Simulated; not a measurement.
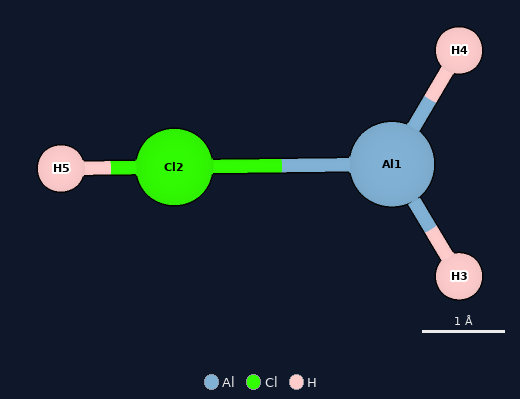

Fig. 1: The input geometry (ball-and-stick view, seen on its broad side; atoms are numbered from 1 in the order of the input). Sticks mark near contacts.

AlH$_{3}$Cl: molecular dynamics (part 1 of 3)

System: AlH$_{3}$Cl, multiplicity 2.
Method: UKS LDA/def2-SVP.

It belongs to a series of runs on one base structure; here: dynamics from the highest image of the converged band. Figures and captions count atoms from 1; the log counts them from 0 in places.

**Input**
```yaml
crystal:
  periodic: [false, false, false]
  atoms:
    - { symbol: Al, position_ang: [0.000152, -0.000135, -0.004855] }
    - { symbol: Cl, position_ang: [-0.000248, 0.000246, 2.669714] }
    - { symbol: H, position_ang: [1.394876, -0.000267, -0.828713] }
    - { symbol: H, position_ang: [-1.394326, -0.000268, -0.829131] }
    - { symbol: H, position_ang: [-0.000455, 0.000427, 4.062985] }
magnetization:
  spin_polarized: true
  initial_magnetization: 1
basis:
  gaussian: { orbitals: def2-SVP }
hamiltonian:
  xc: lda
md:
  timestep: 0.5
  n_steps: 200
  ensemble: nve
  temperature: 300.0
  initial_velocities: maxwell_boltzmann
  seed: 3199
```

Command:
```bash
dft run input.yaml --threads 1 --pin off --max-ram 2048MiB --backend cpu --events-out ev --progress --plain --runs-dir out
```

**Log**
```
Engine: dft, aarch64-unknown-linux-gnu
Functional definition: SPW92
  exchange = slater_x
  correlation = pw_c
562 factors; their error is unknown
mean field evaluation 1: about -19088.9045 eV, gradient 1.0e1 eV
mean field evaluation 2: about -19089.2794 eV, gradient 7.8e0 eV
mean field evaluation 4: about -19089.8168 eV, gradient 3.4e-1 eV
mean field evaluation 8: about -19089.7893 eV, gradient 4.7e-2 eV
mean field evaluation 16: about -19088.2294 eV, gradient 4.1e0 eV
mean field -19089.78930033 eV, -701.5368172632 hartree, gradient 1.1e-5 eV, S^2 0.751621; 0 other end points of the search recorded, 0 dependent functions left out
the calculation of the forces begins
reference -19089.78933753 eV, -701.5368186302 hartree; 17, 16 occupied and 34, 35 virtual orbitals, 562 factors
md step     0: t =     0.00 fs  T =   300.0 K  F+E_penalty+E_count = -19089.78930033 eV  E_kin = 0.116334 eV  conserved = -19089.67296633 eV  (28 SCF iters)
these checks for a lower state are left out or cut short: starts, cluster_reference, orbital_swaps, neighbouring_geometries, increment
562 factors; their error is unknown
mean field -19089.78723692 eV, -701.5367414342 hartree, gradient 8.2e-6 eV, S^2 0.751680; 0 other end points of the search recorded, 0 dependent functions left out
the calculation of the forces begins
reference -19089.78727416 eV, -701.5367428029 hartree; 17, 16 occupied and 34, 35 virtual orbitals, 562 factors
md step     1: t =     0.50 fs  T =   294.8 K  F+E_penalty+E_count = -19089.78723692 eV  E_kin = 0.114301 eV  conserved = -19089.67293593 eV  (28 SCF iters)
[... from here on the SCF iterations and repeated set-up lines of each step are left out, up to the last step ...]
md step     2: t =     1.00 fs  T =   279.7 K  F+E_penalty+E_count = -19089.78134840 eV  E_kin = 0.108467 eV  conserved = -19089.67288190 eV  (27 SCF iters)
md step     3: t =     1.50 fs  T =   256.9 K  F+E_penalty+E_count = -19089.77243756 eV  E_kin = 0.099624 eV  conserved = -19089.67281316 eV  (27 SCF iters)
md step     4: t =     2.00 fs  T =   229.0 K  F+E_penalty+E_count = -19089.76155410 eV  E_kin = 0.088816 eV  conserved = -19089.67273837 eV  (27 SCF iters)
md step     5: t =     2.50 fs  T =   199.1 K  F+E_penalty+E_count = -19089.74985880 eV  E_kin = 0.077194 eV  conserved = -19089.67266488 eV  (27 SCF iters)
md step     6: t =     3.00 fs  T =   170.0 K  F+E_penalty+E_count = -19089.73850521 eV  E_kin = 0.065907 eV  conserved = -19089.67259854 eV  (28 SCF iters)
md step     7: t =     3.50 fs  T =   144.4 K  F+E_penalty+E_count = -19089.72854414 eV  E_kin = 0.056001 eV  conserved = -19089.67254351 eV  (24 SCF iters)
md step     8: t =     4.00 fs  T =   124.7 K  F+E_penalty+E_count = -19089.72085218 eV  E_kin = 0.048350 eV  conserved = -19089.67250262 eV  (24 SCF iters)
md step     9: t =     4.50 fs  T =   112.4 K  F+E_penalty+E_count = -19089.71608154 eV  E_kin = 0.043603 eV  conserved = -19089.67247805 eV  (23 SCF iters)
md step    10: t =     5.00 fs  T =   108.7 K  F+E_penalty+E_count = -19089.71462640 eV  E_kin = 0.042156 eV  conserved = -19089.67247068 eV  (23 SCF iters)
md step    11: t =     5.50 fs  T =   113.8 K  F+E_penalty+E_count = -19089.71660549 eV  E_kin = 0.044125 eV  conserved = -19089.67248096 eV  (23 SCF iters)
md step    12: t =     6.00 fs  T =   127.3 K  F+E_penalty+E_count = -19089.72185603 eV  E_kin = 0.049348 eV  conserved = -19089.67250822 eV  (23 SCF iters)
md step    13: t =     6.50 fs  T =   148.0 K  F+E_penalty+E_count = -19089.72994185 eV  E_kin = 0.057390 eV  conserved = -19089.67255140 eV  (23 SCF iters)
md step    14: t =     7.00 fs  T =   174.2 K  F+E_penalty+E_count = -19089.74017436 eV  E_kin = 0.067566 eV  conserved = -19089.67260830 eV  (27 SCF iters)
md step    15: t =     7.50 fs  T =   203.7 K  F+E_penalty+E_count = -19089.75165104 eV  E_kin = 0.078976 eV  conserved = -19089.67267546 eV  (27 SCF iters)
md step    16: t =     8.00 fs  T =   233.6 K  F+E_penalty+E_count = -19089.76331437 eV  E_kin = 0.090567 eV  conserved = -19089.67274780 eV  (27 SCF iters)
md step    17: t =     8.50 fs  T =   261.0 K  F+E_penalty+E_count = -19089.77403466 eV  E_kin = 0.101216 eV  conserved = -19089.67281897 eV  (27 SCF iters)
md step    18: t =     9.00 fs  T =   283.2 K  F+E_penalty+E_count = -19089.78271587 eV  E_kin = 0.109835 eV  conserved = -19089.67288095 eV  (27 SCF iters)
md step    19: t =     9.50 fs  T =   297.8 K  F+E_penalty+E_count = -19089.78842165 eV  E_kin = 0.115497 eV  conserved = -19089.67292510 eV  (27 SCF iters)
md step    20: t =    10.00 fs  T =   303.2 K  F+E_penalty+E_count = -19089.79050909 eV  E_kin = 0.117566 eV  conserved = -19089.67294356 eV  (27 SCF iters)
md step    21: t =    10.50 fs  T =   298.7 K  F+E_penalty+E_count = -19089.78874986 eV  E_kin = 0.115819 eV  conserved = -19089.67293054 eV  (27 SCF iters)
md step    22: t =    11.00 fs  T =   285.0 K  F+E_penalty+E_count = -19089.78341360 eV  E_kin = 0.110529 eV  conserved = -19089.67288451 eV  (27 SCF iters)
md step    23: t =    11.50 fs  T =   264.3 K  F+E_penalty+E_count = -19089.77528522 eV  E_kin = 0.102476 eV  conserved = -19089.67280941 eV  (27 SCF iters)
md step    24: t =    12.00 fs  T =   239.5 K  F+E_penalty+E_count = -19089.76559648 eV  E_kin = 0.092881 eV  conserved = -19089.67271508 eV  (27 SCF iters)
md step    25: t =    12.50 fs  T =   214.7 K  F+E_penalty+E_count = -19089.75586827 eV  E_kin = 0.083252 eV  conserved = -19089.67261621 eV  (27 SCF iters)
md step    26: t =    13.00 fs  T =   193.8 K  F+E_penalty+E_count = -19089.74768171 eV  E_kin = 0.075153 eV  conserved = -19089.67252886 eV  (27 SCF iters)
md step    27: t =    13.50 fs  T =   180.4 K  F+E_penalty+E_count = -19089.74242188 eV  E_kin = 0.069953 eV  conserved = -19089.67246847 eV  (27 SCF iters)
md step    28: t =    14.00 fs  T =   176.9 K  F+E_penalty+E_count = -19089.74104205 eV  E_kin = 0.068597 eV  conserved = -19089.67244540 eV  (27 SCF iters)
md step    29: t =    14.50 fs  T =   184.2 K  F+E_penalty+E_count = -19089.74390339 eV  E_kin = 0.071440 eV  conserved = -19089.67246346 eV  (27 SCF iters)
md step    30: t =    15.00 fs  T =   201.7 K  F+E_penalty+E_count = -19089.75072084 eV  E_kin = 0.078202 eV  conserved = -19089.67251841 eV  (27 SCF iters)
md step    31: t =    15.50 fs  T =   227.0 K  F+E_penalty+E_count = -19089.76062822 eV  E_kin = 0.088029 eV  conserved = -19089.67259963 eV  (27 SCF iters)
md step    32: t =    16.00 fs  T =   257.0 K  F+E_penalty+E_count = -19089.77234311 eV  E_kin = 0.099651 eV  conserved = -19089.67269248 eV  (27 SCF iters)
md step    33: t =    16.50 fs  T =   287.8 K  F+E_penalty+E_count = -19089.78439408 eV  E_kin = 0.111613 eV  conserved = -19089.67278154 eV  (27 SCF iters)
md step    34: t =    17.00 fs  T =   315.9 K  F+E_penalty+E_count = -19089.79536097 eV  E_kin = 0.122508 eV  conserved = -19089.67285342 eV  (27 SCF iters)
md step    35: t =    17.50 fs  T =   338.3 K  F+E_penalty+E_count = -19089.80408280 eV  E_kin = 0.131183 eV  conserved = -19089.67289967 eV  (27 SCF iters)
md step    36: t =    18.00 fs  T =   353.0 K  F+E_penalty+E_count = -19089.80979791 eV  E_kin = 0.136882 eV  conserved = -19089.67291630 eV  (27 SCF iters)
md step    37: t =    18.50 fs  T =   359.2 K  F+E_penalty+E_count = -19089.81220713 eV  E_kin = 0.139303 eV  conserved = -19089.67290445 eV  (27 SCF iters)
md step    38: t =    19.00 fs  T =   357.4 K  F+E_penalty+E_count = -19089.81146076 eV  E_kin = 0.138592 eV  conserved = -19089.67286883 eV  (27 SCF iters)
md step    39: t =    19.50 fs  T =   348.8 K  F+E_penalty+E_count = -19089.80808877 eV  E_kin = 0.135272 eV  conserved = -19089.67281629 eV  (27 SCF iters)
md step    40: t =    20.00 fs  T =   335.6 K  F+E_penalty+E_count = -19089.80289567 eV  E_kin = 0.130141 eV  conserved = -19089.67275452 eV  (27 SCF iters)
md step    41: t =    20.50 fs  T =   320.2 K  F+E_penalty+E_count = -19089.79684113 eV  E_kin = 0.124150 eV  conserved = -19089.67269081 eV  (27 SCF iters)
md step    42: t =    21.00 fs  T =   305.0 K  F+E_penalty+E_count = -19089.79092299 eV  E_kin = 0.118291 eV  conserved = -19089.67263175 eV  (27 SCF iters)
md step    43: t =    21.50 fs  T =   292.7 K  F+E_penalty+E_count = -19089.78607212 eV  E_kin = 0.113489 eV  conserved = -19089.67258270 eV  (27 SCF iters)
md step    44: t =    22.00 fs  T =   285.0 K  F+E_penalty+E_count = -19089.78306575 eV  E_kin = 0.110518 eV  conserved = -19089.67254780 eV  (27 SCF iters)
md step    45: t =    22.50 fs  T =   283.5 K  F+E_penalty+E_count = -19089.78246120 eV  E_kin = 0.109932 eV  conserved = -19089.67252961 eV  (27 SCF iters)
md step    46: t =    23.00 fs  T =   288.9 K  F+E_penalty+E_count = -19089.78455264 eV  E_kin = 0.112023 eV  conserved = -19089.67252938 eV  (27 SCF iters)
md step    47: t =    23.50 fs  T =   301.2 K  F+E_penalty+E_count = -19089.78935194 eV  E_kin = 0.116805 eV  conserved = -19089.67254660 eV  (27 SCF iters)
md step    48: t =    24.00 fs  T =   319.8 K  F+E_penalty+E_count = -19089.79659782 eV  E_kin = 0.124019 eV  conserved = -19089.67257869 eV  (27 SCF iters)
md step    49: t =    24.50 fs  T =   343.4 K  F+E_penalty+E_count = -19089.80579725 eV  E_kin = 0.133176 eV  conserved = -19089.67262096 eV  (27 SCF iters)
md step    50: t =    25.00 fs  T =   370.4 K  F+E_penalty+E_count = -19089.81630113 eV  E_kin = 0.143635 eV  conserved = -19089.67266650 eV  (27 SCF iters)
md step    51: t =    25.50 fs  T =   399.0 K  F+E_penalty+E_count = -19089.82741225 eV  E_kin = 0.154705 eV  conserved = -19089.67270723 eV  (27 SCF iters)
md step    52: t =    26.00 fs  T =   427.5 K  F+E_penalty+E_count = -19089.83851122 eV  E_kin = 0.165776 eV  conserved = -19089.67273499 eV  (27 SCF iters)
md step    53: t =    26.50 fs  T =   455.0 K  F+E_penalty+E_count = -19089.84917618 eV  E_kin = 0.176431 eV  conserved = -19089.67274489 eV  (26 SCF iters)
md step    54: t =    27.00 fs  T =   481.0 K  F+E_penalty+E_count = -19089.85925589 eV  E_kin = 0.186518 eV  conserved = -19089.67273756 eV  (26 SCF iters)
md step    55: t =    27.50 fs  T =   505.8 K  F+E_penalty+E_count = -19089.86885935 eV  E_kin = 0.196139 eV  conserved = -19089.67271987 eV  (26 SCF iters)
md step    56: t =    28.00 fs  T =   530.0 K  F+E_penalty+E_count = -19089.87824701 eV  E_kin = 0.205542 eV  conserved = -19089.67270453 eV  (26 SCF iters)
md step    57: t =    28.50 fs  T =   554.3 K  F+E_penalty+E_count = -19089.88764391 eV  E_kin = 0.214939 eV  conserved = -19089.67270454 eV  (26 SCF iters)
md step    58: t =    29.00 fs  T =   578.5 K  F+E_penalty+E_count = -19089.89704814 eV  E_kin = 0.224321 eV  conserved = -19089.67272749 eV  (26 SCF iters)
md step    59: t =    29.50 fs  T =   601.8 K  F+E_penalty+E_count = -19089.90612345 eV  E_kin = 0.233353 eV  conserved = -19089.67277063 eV  (26 SCF iters)
md step    60: t =    30.00 fs  T =   622.6 K  F+E_penalty+E_count = -19089.91424400 eV  E_kin = 0.241423 eV  conserved = -19089.67282087 eV  (26 SCF iters)
md step    61: t =    30.50 fs  T =   639.1 K  F+E_penalty+E_count = -19089.92069010 eV  E_kin = 0.247830 eV  conserved = -19089.67285994 eV  (27 SCF iters)
md step    62: t =    31.00 fs  T =   650.0 K  F+E_penalty+E_count = -19089.92492019 eV  E_kin = 0.252048 eV  conserved = -19089.67287180 eV  (27 SCF iters)
md step    63: t =    31.50 fs  T =   654.9 K  F+E_penalty+E_count = -19089.92680806 eV  E_kin = 0.253958 eV  conserved = -19089.67284999 eV  (27 SCF iters)
md step    64: t =    32.00 fs  T =   654.9 K  F+E_penalty+E_count = -19089.92674616 eV  E_kin = 0.253948 eV  conserved = -19089.67279801 eV  (27 SCF iters)
md step    65: t =    32.50 fs  T =   652.1 K  F+E_penalty+E_count = -19089.92558627 eV  E_kin = 0.252857 eV  conserved = -19089.67272919 eV  (27 SCF iters)
md step    66: t =    33.00 fs  T =   649.3 K  F+E_penalty+E_count = -19089.92444091 eV  E_kin = 0.251780 eV  conserved = -19089.67266058 eV  (27 SCF iters)
md step    67: t =    33.50 fs  T =   649.4 K  F+E_penalty+E_count = -19089.92442517 eV  E_kin = 0.251818 eV  conserved = -19089.67260748 eV  (27 SCF iters)
md step    68: t =    34.00 fs  T =   654.6 K  F+E_penalty+E_count = -19089.92642200 eV  E_kin = 0.253843 eV  conserved = -19089.67257926 eV  (27 SCF iters)
md step    69: t =    34.50 fs  T =   666.2 K  F+E_penalty+E_count = -19089.93093430 eV  E_kin = 0.258356 eV  conserved = -19089.67257788 eV  (27 SCF iters)
md step    70: t =    35.00 fs  T =   684.5 K  F+E_penalty+E_count = -19089.93804816 eV  E_kin = 0.265449 eV  conserved = -19089.67259887 eV  (26 SCF iters)
md step    71: t =    35.50 fs  T =   708.8 K  F+E_penalty+E_count = -19089.94749304 eV  E_kin = 0.274859 eV  conserved = -19089.67263398 eV  (26 SCF iters)
md step    72: t =    36.00 fs  T =   737.7 K  F+E_penalty+E_count = -19089.95875939 eV  E_kin = 0.286084 eV  conserved = -19089.67267525 eV  (27 SCF iters)
md step    73: t =    36.50 fs  T =   769.8 K  F+E_penalty+E_count = -19089.97122253 eV  E_kin = 0.298506 eV  conserved = -19089.67271609 eV  (27 SCF iters)
md step    74: t =    37.00 fs  T =   803.3 K  F+E_penalty+E_count = -19089.98423953 eV  E_kin = 0.311486 eV  conserved = -19089.67275372 eV  (27 SCF iters)
md step    75: t =    37.50 fs  T =   836.6 K  F+E_penalty+E_count = -19089.99719575 eV  E_kin = 0.324407 eV  conserved = -19089.67278839 eV  (27 SCF iters)
md step    76: t =    38.00 fs  T =   868.2 K  F+E_penalty+E_count = -19090.00950692 eV  E_kin = 0.336685 eV  conserved = -19089.67282198 eV  (27 SCF iters)
md step    77: t =    38.50 fs  T =   896.8 K  F+E_penalty+E_count = -19090.02059807 eV  E_kin = 0.347742 eV  conserved = -19089.67285575 eV  (27 SCF iters)
md step    78: t =    39.00 fs  T =   920.6 K  F+E_penalty+E_count = -19090.02989252 eV  E_kin = 0.357005 eV  conserved = -19089.67288782 eV  (27 SCF iters)
md step    79: t =    39.50 fs  T =   938.5 K  F+E_penalty+E_count = -19090.03684699 eV  E_kin = 0.363936 eV  conserved = -19089.67291139 eV  (27 SCF iters)
md step    80: t =    40.00 fs  T =   949.4 K  F+E_penalty+E_count = -19090.04105842 eV  E_kin = 0.368144 eV  conserved = -19089.67291482 eV  (27 SCF iters)
md step    81: t =    40.50 fs  T =   953.0 K  F+E_penalty+E_count = -19090.04244055 eV  E_kin = 0.369556 eV  conserved = -19089.67288456 eV  (27 SCF iters)
md step    82: t =    41.00 fs  T =   950.6 K  F+E_penalty+E_count = -19090.04142497 eV  E_kin = 0.368614 eV  conserved = -19089.67281091 eV  (27 SCF iters)
md step    83: t =    41.50 fs  T =   944.9 K  F+E_penalty+E_count = -19090.03909496 eV  E_kin = 0.366398 eV  conserved = -19089.67269671 eV  (25 SCF iters)
md step    84: t =    42.00 fs  T =   940.1 K  F+E_penalty+E_count = -19090.03713310 eV  E_kin = 0.364570 eV  conserved = -19089.67256284 eV  (27 SCF iters)
md step    85: t =    42.50 fs  T =   941.4 K  F+E_penalty+E_count = -19090.03750376 eV  E_kin = 0.365057 eV  conserved = -19089.67244658 eV  (26 SCF iters)
md step    86: t =    43.00 fs  T =   952.9 K  F+E_penalty+E_count = -19090.04190443 eV  E_kin = 0.369516 eV  conserved = -19089.67238875 eV  (26 SCF iters)
md step    87: t =    43.50 fs  T =   976.7 K  F+E_penalty+E_count = -19090.05117291 eV  E_kin = 0.378758 eV  conserved = -19089.67241535 eV  (26 SCF iters)
md step    88: t =    44.00 fs  T =  1011.9 K  F+E_penalty+E_count = -19090.06491775 eV  E_kin = 0.392394 eV  conserved = -19089.67252373 eV  (26 SCF iters)
md step    89: t =    44.50 fs  T =  1054.4 K  F+E_penalty+E_count = -19090.08156602 eV  E_kin = 0.408883 eV  conserved = -19089.67268311 eV  (26 SCF iters)
md step    90: t =    45.00 fs  T =  1098.5 K  F+E_penalty+E_count = -19090.09881892 eV  E_kin = 0.425970 eV  conserved = -19089.67284932 eV  (27 SCF iters)
```

Cost: the LDA/def2-SVP dynamics run behind this (5 atoms in its input) took 2.8 min on one thread of Arm Neoverse V1, with a peak memory of 0.1 GiB. The host was shared with other jobs. The program was a development build.
